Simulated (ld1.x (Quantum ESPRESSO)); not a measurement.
**Pseudopotential generation, with input and output: Fe**

System: iron (Fe, Z = 26), core [Ar], reference valence 3d6 4s2 4p0, valence charge 8.
Method: PAW potential, LDA (PZ), scalar-relativistic, made with ld1.x (Quantum ESPRESSO) 7.5.

## Input
```
 &input
   title='Fe', zed=26., rel=1, dft='PZ', iswitch=3,
   config='[Ar] 3d6 4s2 4p0',
   nld=3, rlderiv=3.55, eminld=-3.0, emaxld=5.0, deld=0.02
 /
 &inputp
   pseudotype=3, lpaw=.true., tm=.true., lloc=-2, rcloc=1.35,
   nlcc=.true., new_core_ps=.true., rcore=1.75,
   which_augfun='GAUSS', rmatch_augfun=1.05,
   file_pseudopw='Fe.UPF', file_wfcaegen='ae.wfc', file_wfcncgen='nc.wfc', file_beta='beta', file_chi='chi', file_wfcusgen='us.wfc'
 /
6
4S  1  0   2.00   0.00  1.70  1.90  0.0
4S  1  0   0.00  -0.10  1.70  1.90  0.0
4P  2  1   0.00   0.00  2.30  3.25  0.0
4P  2  1   0.00   0.45  2.30  3.25  0.0
3D  3  2   6.00   0.00  1.35  1.70  0.0
3D  3  2   0.00  -0.15  1.35  1.70  0.0
 &test
   configts(1)='3d6 4s2 4p0'
 /
```

Launched with:
```bash
ld1.x < Fe.in > Fe.out
```

## The program's output
```
     Program LD1 v.7.5
     --------------------------- All-electron run ----------------------------

     Fe
     scalar relativistic calculation

     atomic number is 26.00
     dft =PZ   lsd =0 sic =0 latt =0  beta=0.20 tr2=1.0E-14
     Exchange-correlation= PZ
                           (   1   1   0   0   0   0   0)
     mesh =1191 r(mesh) = 101.18024 a.u. xmin = -7.00 dx = 0.01250
     1 Ry =  13.60569312 eV, c = 137.03599908

     n l     nl                  e(Ry)          e(Ha)          e(eV)
     1 0     1S 1( 2.00)      -513.2623      -256.6312     -6983.2895
     2 0     2S 1( 2.00)       -60.1147       -30.0574      -817.9028
     2 1     2P 1( 6.00)       -51.3023       -25.6511      -698.0030
     3 0     3S 1( 2.00)        -6.8730        -3.4365       -93.5114
     3 1     3P 1( 6.00)        -4.4045        -2.2023       -59.9266
     3 2     3D 1( 6.00)        -0.5696        -0.2848        -7.7505
     4 0     4S 1( 2.00)        -0.4034        -0.2017        -5.4888
     4 1     4P 1( 0.00)        -0.1055        -0.0528        -1.4354

     final scf error:  3.0E-15 reached in  27 iterations

     Etot =   -2540.370445 Ry,   -1270.185223 Ha,  -34563.500698 eV

     Ekin =    2569.564854 Ry,    1284.782427 Ha,   34960.710863 eV
     Encl =   -6079.342635 Ry,   -3039.671318 Ha,  -82713.670284 eV
     Eh   =    1075.877443 Ry,     537.938722 Ha,   14638.058333 eV
     Exc  =    -106.470108 Ry,     -53.235054 Ha,   -1448.599610 eV

     normalization and overlap integrals

     s(1S/1S) =  1.000000  <r> =   0.0586  <r2> =    0.0046  r(max) =   0.0385
     s(2S/2S) =  1.000000  <r> =   0.2676  <r2> =    0.0845  r(max) =   0.2241
     s(2P/2P) =  1.000000  <r> =   0.2358  <r2> =    0.0684  r(max) =   0.1790
     s(3S/3S) =  1.000000  <r> =   0.8122  <r2> =    0.7625  r(max) =   0.6990
     s(3P/3P) =  1.000000  <r> =   0.8587  <r2> =    0.8715  r(max) =   0.7167
     s(3D/3D) =  1.000000  <r> =   1.1407  <r2> =    1.7632  r(max) =   0.7078
     s(4S/4S) =  1.000000  <r> =   2.9632  <r2> =   10.2249  r(max) =   2.3795
     s(4P/4P) =  1.000000  <r> =   4.3255  <r2> =   22.4724  r(max) =   3.2933

     ------------------------ End of All-electron run ------------------------

     --------------------- Generating PAW atomic setup --------------------

      Generating local potential from pseudized AE potential:
      Matching radius rcloc =   1.3500
      Enforcing V''(0)=0 (lloc=-2)

      Local pseudo, rcloc= 1.339 Estimated cut-off energy=    17.85 Ry

      Computing core charge for nlcc:

       r > 1.76 : true rho core
      Core charge pseudized with two Bessel functions
      Integrated core pseudo-charge :   3.77
      Wfc-us  4S rcutus= 1.900  Estimated cut-off energy=    33.22 Ry
      Wfc-us  4S rcutus= 1.900  Estimated cut-off energy=    11.68 Ry
      Wfc-us  4P rcutus= 3.212  Estimated cut-off energy=     7.23 Ry
      Wfc-us  4P rcutus= 3.212  Estimated cut-off energy=     8.55 Ry
      Wfc-us  3D rcutus= 1.719  Estimated cut-off energy=    39.47 Ry
      Wfc-us  3D rcutus= 1.719  Estimated cut-off energy=    45.26 Ry

     Required augmentation: GAUSS   radius:    1.050000
     Message from routine us2paw:
     GAUSS augmentation functions are ususally harder than BESSEL; use BESSEL instead unless you have discontinuity in local potential

     Estimated PAW energy = -136.471140 Ryd

     The PAW screened D coefficients
     0.70692    -0.71306     0.00000     0.00000     0.00000     0.00000
    -0.71306     0.45907     0.00000     0.00000     0.00000     0.00000
     0.00000     0.00000     0.18181     0.20325     0.00000     0.00000
     0.00000     0.00000     0.20325     0.23040     0.00000     0.00000
     0.00000     0.00000     0.00000     0.00000    -1.38218    -0.73923
     0.00000     0.00000     0.00000     0.00000    -0.73923    -0.39117

     The PAW descreened D coefficients (US)
    -3.93663     0.45060     0.00000     0.00000     0.00000     0.00000
     0.45060     0.53317     0.00000     0.00000     0.00000     0.00000
     0.00000     0.00000    -0.38230    -0.40032     0.00000     0.00000
     0.00000     0.00000    -0.40032    -0.42110     0.00000     0.00000
     0.00000     0.00000     0.00000     0.00000     4.34864     2.62421
     0.00000     0.00000     0.00000     0.00000     2.62421     1.58464

     ------------------- End of pseudopotential generation -------------------

     --------------------------- All-electron run ----------------------------

     Fe
     scalar relativistic calculation

     atomic number is 26.00
     dft = SLA  PZ   NOGX NOGC   lsd =0 sic =0 latt =0  beta=0.20 tr2=1.0E-14
     Exchange-correlation=  SLA  PZ   NOGX NOGC
                           (   1   1   0   0   0   0   0)
     mesh =1191 r(mesh) = 101.18024 a.u. xmin = -7.00 dx = 0.01250
     1 Ry =  13.60569312 eV, c = 137.03599908

     n l     nl                  e(Ry)          e(Ha)          e(eV)
     1 0     1S 1( 2.00)      -513.2623      -256.6312     -6983.2895
     2 0     2S 1( 2.00)       -60.1147       -30.0574      -817.9028
     2 1     2P 1( 6.00)       -51.3023       -25.6511      -698.0030
     3 0     3S 1( 2.00)        -6.8730        -3.4365       -93.5114
     3 1     3P 1( 6.00)        -4.4045        -2.2023       -59.9266
     3 2     3D 1( 6.00)        -0.5696        -0.2848        -7.7505
     4 0     4S 1( 2.00)        -0.4034        -0.2017        -5.4888
     4 1     4P 1( 0.00)        -0.1055        -0.0528        -1.4354

     final scf error:  3.0E-15 reached in  27 iterations

     Etot =   -2540.370445 Ry,   -1270.185223 Ha,  -34563.500698 eV

     Ekin =    2569.564854 Ry,    1284.782427 Ha,   34960.710863 eV
     Encl =   -6079.342635 Ry,   -3039.671318 Ha,  -82713.670284 eV
     Eh   =    1075.877443 Ry,     537.938722 Ha,   14638.058333 eV
     Exc  =    -106.470108 Ry,     -53.235054 Ha,   -1448.599610 eV

     normalization and overlap integrals

     s(1S/1S) =  1.000000  <r> =   0.0586  <r2> =    0.0046  r(max) =   0.0385
     s(2S/2S) =  1.000000  <r> =   0.2676  <r2> =    0.0845  r(max) =   0.2241
     s(2P/2P) =  1.000000  <r> =   0.2358  <r2> =    0.0684  r(max) =   0.1790
     s(3S/3S) =  1.000000  <r> =   0.8122  <r2> =    0.7625  r(max) =   0.6990
     s(3P/3P) =  1.000000  <r> =   0.8587  <r2> =    0.8715  r(max) =   0.7167
     s(3D/3D) =  1.000000  <r> =   1.1407  <r2> =    1.7632  r(max) =   0.7078
     s(4S/4S) =  1.000000  <r> =   2.9632  <r2> =   10.2249  r(max) =   2.3795
     s(4P/4P) =  1.000000  <r> =   4.3255  <r2> =   22.4724  r(max) =   3.2933

     ------------------------ End of All-electron run ------------------------

     Computing logarithmic derivative in   3.57217

       Warning: n=1, l=0 expected 0 nodes, found 1
       Setting wfc to zero for this iteration
       (This warning will only be printed once per wavefunction)

       Zero norm: self consistency problem; state:  2 (l=  0, j=0.0)

       Warning: n=3, l=2 expected 0 nodes, found 1
       Setting wfc to zero for this iteration
       (This warning will only be printed once per wavefunction)

       Zero norm: self consistency problem; state:  2 (l=  0, j=0.0)
       Zero norm: self consistency problem; state:  2 (l=  0, j=0.0)
       Zero norm: self consistency problem; state:  1 (l=  2, j=0.0)
       Zero norm: self consistency problem; state:  2 (l=  0, j=0.0)
       Zero norm: self consistency problem; state:  2 (l=  0, j=0.0)
       Zero norm: self consistency problem; state:  2 (l=  0, j=0.0)
       Zero norm: self consistency problem; state:  2 (l=  0, j=0.0)
       Zero norm: self consistency problem; state:  1 (l=  2, j=0.0)

 %%%%%%%%%%%%%%%%%%%%%%%%%%%%%%%%%%%%%%%%%%%%%%%%%%%%%%%%%%%%%%%%%%%%%%%%%%%%%%
     Error in routine new_paw_hamiltonian (1):
     negative rho
 %%%%%%%%%%%%%%%%%%%%%%%%%%%%%%%%%%%%%%%%%%%%%%%%%%%%%%%%%%%%%%%%%%%%%%%%%%%%%%

     stopping ...
```

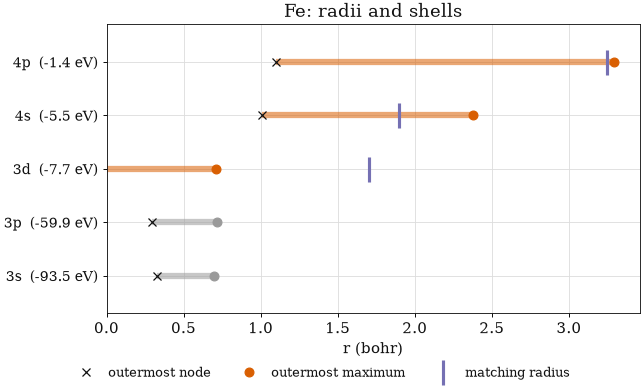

Outer shells of the all-electron reference atom: each bar runs from the outermost node (or the nucleus) to the outermost maximum of u(r); the tick is the radius chosen for the pseudo-wave. Shells without a tick have no pseudo-wave of their own. Levels, nodes and maxima are from ld1.x, scalar-relativistic.

- Radii against the shells: 3d: 1.70 bohr, outside the maximum; 4s: 1.90 bohr, between node and maximum; 4p: 3.25 bohr, between node and maximum.

## What the run reported

- outcome: ended with an error
- hardware: 1 CPU thread, shared host
- wall time: 0.74 s

## Diagnosis

The generator stopped with the message “new_paw_hamiltonian: negative rho”. In words: the spherical valence density built from the smooth waves and the augmentation charge turned negative at some radius.
